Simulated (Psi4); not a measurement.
**Interaction calculation, with input and output: AlH4BrO (part 1 of 2)**

The run: interaction calculation of AlH4BrO. Method and program: wB97X-D/jun-cc-pVDZ, RKS (Psi4 1.11).

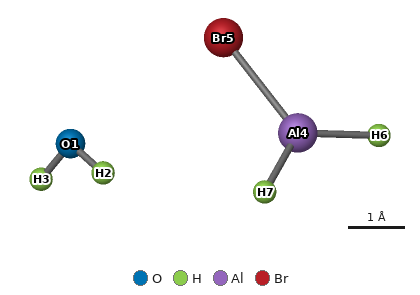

*The input geometry (ball-and-stick view, seen at a tilt; atoms are numbered from 1 in the order of the input). Sticks mark near contacts.*

Bond lengths as drawn: Al–Br 2.26 Å, Al–H 1.58 Å and H–O 0.96 Å.

The input (albrh4o.inp)
```
memory 1600 mb

molecule molecule1 {
  0 1
  O     -0.302700     0.200200    -0.140600
  H      0.466500     0.548400     0.315300
  H     -0.163800    -0.748600    -0.174700
  --
  0 1
  Al     2.233760     3.532790    -0.666830
  Br     0.083420     3.332170    -1.320710
  H      3.245540     4.190540    -1.679760
  H      2.611600     3.004700     0.768700
  units angstrom
  symmetry c1
  no_reorient
  no_com
}

set {
  basis jun-cc-pVDZ
  df_basis_scf def2-universal-jkfit
}

e, wfn = energy("wb97x-d", bsse_type=['cp', 'nocp'], return_wfn=True)
```

Machine: 1 thread of Intel Xeon @ 2.60GHz (Ice Lake), 24 GiB of memory available, shared host.

Launch command:
```bash
psi4 -n 1 albrh4o.inp albrh4o.out
```

What the program printed
```
Psi4 1.11 release

  //>>>>>>>>>>>>>>>>>>>>>>>>>>>>>>>>>>>//
  //   ManyBody Setup: N-Body Levels 2 //
  //<<<<<<<<<<<<<<<<<<<<<<<<<<<<<<<<<<<//

    Model chemistry "(auto)" (§A):          5
        Number of 1-body computations:      4 (nocp: 2, cp: 2, vmfc_compute: 0)
        Number of 2-body computations:      1 (nocp: 1, cp: 1, vmfc_compute: 0)

    -----------------------------------------------------------------------
                               Psi4 1.11 release

    h
    h
    h

    -----------------------------------------------------------------------

    Memory:     1.5 GiB
    Threads:    1
                ecpint, einsums, f̶o̶r̶t̶e̶, gauxc, gcp, g̶d̶m̶a̶, geometric, g̶p̶u̶_̶d̶f̶c̶c̶,
                i̶n̶t̶e̶g̶r̶a̶t̶o̶r̶x̶x̶, i̶p̶i̶, libefp, m̶d̶i̶, m̶p̶2̶d̶, m̶r̶c̶c̶, ooo,
                o̶p̶e̶n̶f̶e̶r̶m̶i̶o̶n̶p̶s̶i̶4̶, pcmsolver, p̶s̶i̶4̶f̶o̶c̶k̶c̶i̶, p̶s̶i̶x̶a̶s̶,
                p̶y̶e̶i̶n̶s̶u̶m̶s̶, r̶e̶s̶p̶, s̶i̶m̶i̶n̶t̶, s̶n̶s̶m̶p̶2̶,
                v̶2̶r̶d̶m̶_̶c̶a̶s̶s̶c̶f̶

   => Loading Basis Set <=

    Name: JUN-CC-PVDZ
    Role: ORBITAL
    Keyword: BASIS

   => WB97X-D: Empirical Dispersion <=

    Chai and Head-Gordon Dispersion Correction

        s6 =       1.000000

         ---------------------------------------------------------
                                   SCF
                              RKS Reference
                        1 Threads,   1525 MiB Core
         ---------------------------------------------------------

  ==> Geometry <==

    Molecular point group: c1
    Full point group: C1

    Geometry (in Bohr), charge = 0, multiplicity = 1:

       Center              X                  Y                   Z               Mass
    ------------   -----------------  -----------------  -----------------  -----------------
         O           -0.572020098176     0.378323170317    -0.265695493239    15.994914619570
         H            0.881557237526     1.036325807201     0.595830647357     1.007825032230
         H           -0.309537139350    -1.414648977518    -0.330135154117     1.007825032230

  Running in c1 symmetry.

  Rotational constants: A =     14.42217  B =      6.74529  C =      4.59581 [cm^-1]
  Rotational constants: A = 432365.83831  B = 202218.64072  C = 137779.02707 [MHz]
  Nuclear repulsion =    9.171300754467994

  Charge       = 0
  Multiplicity = 1
  Electrons    = 10
  Nalpha       = 5
  Nbeta        = 5

  ==> Algorithm <==

  SCF Algorithm Type is DF.
  DIIS enabled.
  MOM disabled.
  Fractional occupation disabled.
  Guess Type is SAD.
  Energy threshold   = 1.00e-06
  Density threshold  = 1.00e-06
  Integral threshold = 1.00e-12

  ==> Primary Basis <==

  Basis Set: JUN-CC-PVDZ
    Blend: JUN-CC-PVDZ
    Number of shells: 14
    Number of basis functions: 28
    Number of Cartesian functions: 29
    Spherical Harmonics?: true
    Max angular momentum: 2

  ==> DFT Potential <==

   => LibXC <=

    Version 7.1.2

   => Composite Functional: WB97X-D <=

    wB97X-D Hyb-GGA Exchange-Correlation Functional

    Deriv               =              1
    GGA                 =           TRUE
    Meta                =          FALSE

    Exchange Hybrid     =           TRUE
    MP2 Hybrid          =          FALSE

   => Exchange-Correlation Functionals <=

    1.0000   wB97X-D range-separated functional

   => Exact (HF) Exchange <=

    0.7780            HF,LR [omega = 0.2000]
    0.2220               HF

   => LibXC Density Thresholds  <==

    XC_HYB_GGA_XC_WB97X_D:  1.00E-14

   => Molecular Quadrature <=

    Radial Scheme          =       TREUTLER
    Pruning Scheme         =           NONE
    Nuclear Scheme         =       TREUTLER

    Blocking Scheme        =         OCTREE
    BS radius alpha        =              1
    Pruning alpha          =              1
    Radial Points          =             75
    Spherical Points       =            302
    Total Points           =          66711
    Total Blocks           =            544
    Max Points             =            256
    Max Functions          =             28
    Weights Tolerance      =       1.00E-15

   => Loading Basis Set <=

    Name: DEF2-UNIVERSAL-JKFIT
    Role: JKFIT
    Keyword: DF_BASIS_SCF

  ==> Integral Setup <==

  DFHelper Memory: AOs need 0.002 GiB; user supplied 1.064 GiB.
  SCF_SUBTYPE=INCORE selected. In-core MEM_DF algorithm will be used.
  Using in-core AOs.

  ==> MemDFJK: Density-Fitted J/K Matrices <==

    J tasked:                   Yes
    K tasked:                   Yes
    wK tasked:                  Yes
    Omega:                2.000E-01
    Memory [MiB]:              1089
    Algorithm:                 Core
    Schwarz Cutoff:           1E-12
    Mask sparsity (%):       0.0000
    Fitting Condition:        1E-10

   => Auxiliary Basis Set <=

  Basis Set: DEF2-UNIVERSAL-JKFIT
    Blend: DEF2-UNIVERSAL-JKFIT
    Number of shells: 37
    Number of basis functions: 113
    Number of Cartesian functions: 133
    Spherical Harmonics?: true
    Max angular momentum: 4

  Cached 100.0% of DFT collocation blocks in 0.054 [GiB].

  Minimum eigenvalue in the overlap matrix is 1.2350329100E-02.
  Reciprocal condition number of the overlap matrix is 2.8019599417E-03.
    Using symmetric orthogonalization.

  ==> Pre-Iterations <==

  SCF Guess: Superposition of Atomic Densities via on-the-fly atomic UHF (no occupation information).

   -------------------------
    Irrep   Nso     Nmo
   -------------------------
     A         28      28
   -------------------------
    Total      28      28
   -------------------------

  ==> Iterations <==

                           Total Energy        Delta E     RMS |[F,P]|

   @DF-RKS iter SAD:   -75.99792429657823   -7.59979e+01   0.00000e+00
   @DF-RKS iter   1:   -76.28155163986578   -2.83627e-01   2.11806e-02 ADIIS/DIIS
   @DF-RKS iter   2:   -76.24735290681679    3.41987e-02   2.44071e-02 ADIIS/DIIS
   @DF-RKS iter   3:   -76.41469917492360   -1.67346e-01   5.07996e-04 ADIIS/DIIS
   @DF-RKS iter   4:   -76.41480543405406   -1.06259e-04   1.43782e-04 ADIIS/DIIS
   @DF-RKS iter   5:   -76.41481322806820   -7.79401e-06   2.92483e-05 DIIS
   @DF-RKS iter   6:   -76.41481353830423   -3.10236e-07   1.93665e-06 DIIS
   @DF-RKS iter   7:   -76.41481354283934   -4.53511e-09   2.85512e-07 DIIS
  Energy and wave function converged.

  ==> Post-Iterations <==

   Electrons on quadrature grid:
      Ntotal   =   10.0000002015 ; deviation = 2.015e-07

    Orbital Energies [Eh]
    ---------------------

    Doubly Occupied:

       1A    -19.278478     2A     -1.121391     3A     -0.626450
       4A     -0.480931     5A     -0.405501

    Virtual:

       6A      0.109748     7A      0.168516     8A      0.198619
       9A      0.199490    10A      0.258896    11A      0.296708
      12A      0.789707    13A      0.875514    14A      1.077171
      15A      1.093700    16A      1.162895    17A      1.296056
      18A      1.342939    19A      1.503391    20A      1.692921
      21A      1.738666    22A      2.223099    23A      2.249266
      24A      2.979449    25A      3.027604    26A      3.197289
      27A      3.559693    28A      3.809602

    Final Occupation by Irrep:
              A
    DOCC [     5 ]
    NA   [     5 ]
    NB   [     5 ]

  @DF-RKS Final Energy:   -76.41481354283934

   => Energetics <=

    Nuclear Repulsion Energy =              9.1713007544679943
    One-Electron Energy =                -122.9509586600336206
    Two-Electron Energy =                  43.8395435566958085
    DFT Exchange-Correlation Energy =      -6.4746714706670225
    Empirical Dispersion Energy =          -0.0000277233025090
    VV10 Nonlocal Energy =                  0.0000000000000000
    Total Energy =                        -76.4148135428393545

Computation Completed

Properties will be evaluated at   0.000000,   0.000000,   0.000000 [a0]

Properties computed using the SCF density matrix

 Multipole Moments:

 ------------------------------------------------------------------------------------
     Multipole            Electronic (a.u.)      Nuclear  (a.u.)        Total (a.u.)
 ------------------------------------------------------------------------------------

 L = 1.  Multiply by 2.5417464519 to convert [e a0] to [Debye]
 Dipole X            :          4.6547564           -4.0041407            0.6506158
 Dipole Y            :         -3.0785780            2.6482622           -0.4303158
 Dipole Z            :          2.1620693           -1.8598685            0.3022008
 Magnitude           :                                                    0.8365392

 ------------------------------------------------------------------------------------

	total time  =          2 seconds =       0.03 minutes

    Psi4 run time: 0:00:01.84

    -----------------------------------------------------------------------
                               Psi4 1.11 release

    h
    h
    h

    -----------------------------------------------------------------------

    Memory:     1.5 GiB
    Threads:    1
                ecpint, einsums, f̶o̶r̶t̶e̶, gauxc, gcp, g̶d̶m̶a̶, geometric, g̶p̶u̶_̶d̶f̶c̶c̶,
                i̶n̶t̶e̶g̶r̶a̶t̶o̶r̶x̶x̶, i̶p̶i̶, libefp, m̶d̶i̶, m̶p̶2̶d̶, m̶r̶c̶c̶, ooo,
                o̶p̶e̶n̶f̶e̶r̶m̶i̶o̶n̶p̶s̶i̶4̶, pcmsolver, p̶s̶i̶4̶f̶o̶c̶k̶c̶i̶, p̶s̶i̶x̶a̶s̶,
                p̶y̶e̶i̶n̶s̶u̶m̶s̶, r̶e̶s̶p̶, s̶i̶m̶i̶n̶t̶, s̶n̶s̶m̶p̶2̶,
                v̶2̶r̶d̶m̶_̶c̶a̶s̶s̶c̶f̶

  ==> Geometry <==

    Molecular point group: c1
    Full point group: C1

    Geometry (in Bohr), charge = 0, multiplicity = 1:

       Center              X                  Y                   Z               Mass
    ------------   -----------------  -----------------  -----------------  -----------------
         AL           4.221194630003     6.676005558756    -1.260126072239    26.981538530000
         BR           0.157640953386     6.296888703467    -2.495780191153    78.918337600000
         H            6.133181729218     7.918972917776    -3.174286356499     1.007825032230
         H            4.935208749246     5.678060089163     1.452632472639     1.007825032230

  Running in c1 symmetry.

  Rotational constants: A =      0.15009  B =      0.01175  C =      0.01092 [cm^-1]
  Rotational constants: A =   4499.66819  B =    352.15065  C =    327.38434 [MHz]
  Nuclear repulsion =  126.863422137266809

  Charge       = 0
  Multiplicity = 1
  Electrons    = 50
  Nalpha       = 25
  Nbeta        = 25

  ==> Primary Basis <==

  Basis Set: JUN-CC-PVDZ
    Blend: JUN-CC-PVDZ
    Number of shells: 29
    Number of basis functions: 63
    Number of Cartesian functions: 66
    Spherical Harmonics?: true
    Max angular momentum: 2

   => Molecular Quadrature <=

    Radial Scheme          =       TREUTLER
    Pruning Scheme         =           NONE
    Nuclear Scheme         =       TREUTLER

    Blocking Scheme        =         OCTREE
    BS radius alpha        =              1
    Pruning alpha          =              1
    Radial Points          =             75
    Spherical Points       =            302
    Total Points           =          89127
    Total Blocks           =            745
    Max Points             =            255
    Max Functions          =             63
    Weights Tolerance      =       1.00E-15

  ==> Integral Setup <==

  DFHelper Memory: AOs need 0.041 GiB; user supplied 0.971 GiB.
  SCF_SUBTYPE=INCORE selected. In-core MEM_DF algorithm will be used.
  Using in-core AOs.

  ==> MemDFJK: Density-Fitted J/K Matrices <==

    J tasked:                   Yes
    K tasked:                   Yes
    wK tasked:                  Yes
    Omega:                2.000E-01
    Memory [MiB]:               994
    Algorithm:                 Core
    Schwarz Cutoff:           1E-12
    Mask sparsity (%):       0.0000
    Fitting Condition:        1E-10

   => Auxiliary Basis Set <=

  Basis Set: DEF2-UNIVERSAL-JKFIT
    Blend: DEF2-UNIVERSAL-JKFIT
    Number of shells: 110
    Number of basis functions: 430
    Number of Cartesian functions: 566
    Spherical Harmonics?: true
    Max angular momentum: 5

  Cached 100.0% of DFT collocation blocks in 0.147 [GiB].

  Minimum eigenvalue in the overlap matrix is 7.5291305718E-03.
  Reciprocal condition number of the overlap matrix is 1.6163301618E-03.
    Using symmetric orthogonalization.

  ==> Pre-Iterations <==

  SCF Guess: Superposition of Atomic Densities via on-the-fly atomic UHF (no occupation information).

   -------------------------
    Irrep   Nso     Nmo
   -------------------------
     A         63      63
   -------------------------
    Total      63      63
   -------------------------

  ==> Iterations <==

                           Total Energy        Delta E     RMS |[F,P]|

   @DF-RKS iter SAD: -2815.96352449282904   -2.81596e+03   0.00000e+00
   @DF-RKS iter   1: -2817.72395535479836   -1.76043e+00   9.41680e-03 ADIIS/DIIS
   @DF-RKS iter   2: -2817.80993927878308   -8.59839e-02   5.35000e-03 ADIIS/DIIS
   @DF-RKS iter   3: -2817.85687331689405   -4.69340e-02   4.62923e-04 ADIIS/DIIS
   @DF-RKS iter   4: -2817.85744200926547   -5.68692e-04   6.87723e-05 DIIS
   @DF-RKS iter   5: -2817.85746453431830   -2.25251e-05   1.95729e-05 DIIS
   @DF-RKS iter   6: -2817.85746675000701   -2.21569e-06   4.16928e-06 DIIS
   @DF-RKS iter   7: -2817.85746692361681   -1.73610e-07   6.51903e-07 DIIS
  Energy and wave function converged.

  ==> Post-Iterations <==

   Electrons on quadrature grid:
      Ntotal   =   50.0000006226 ; deviation = 6.226e-07

    Final Occupation by Irrep:
              A
    DOCC [    25 ]
    NA   [    25 ]
    NB   [    25 ]

  @DF-RKS Final Energy: -2817.85746692361681

   => Energetics <=

    Nuclear Repulsion Energy =            126.8634221372668094
    One-Electron Energy =               -4173.0999644811954568
    Two-Electron Energy =                1310.7802868593655603
    DFT Exchange-Correlation Energy =     -82.4005806012305158
    Empirical Dispersion Energy =          -0.0006308378228109
    VV10 Nonlocal Energy =                  0.0000000000000000
    Total Energy =                      -2817.8574669236168120

Computation Completed

Properties will be evaluated at   0.000000,   0.000000,   0.000000 [a0]

Properties computed using the SCF density matrix

 Multipole Moments:

 ------------------------------------------------------------------------------------
     Multipole            Electronic (a.u.)      Nuclear  (a.u.)        Total (a.u.)
 ------------------------------------------------------------------------------------

 L = 1.  Multiply by 2.5417464519 to convert [e a0] to [Debye]
 Dipole X            :        -70.9139089           71.4613540            0.5474452
 Dipole Y            :       -320.7251410          320.7762099            0.0510689
 Dipole Z            :        105.6220436         -105.4555995            0.1664441
 Magnitude           :                                                    0.5744631

 ------------------------------------------------------------------------------------

	total time  =          5 seconds =       0.08 minutes

    Psi4 run time: 0:00:04.63
```

Run time: the Psi4 run behind this (7 atoms in its input) took 30 s of wall time on one thread of Intel Xeon at 2.6 GHz (Ice Lake). The machine was shared with other jobs.
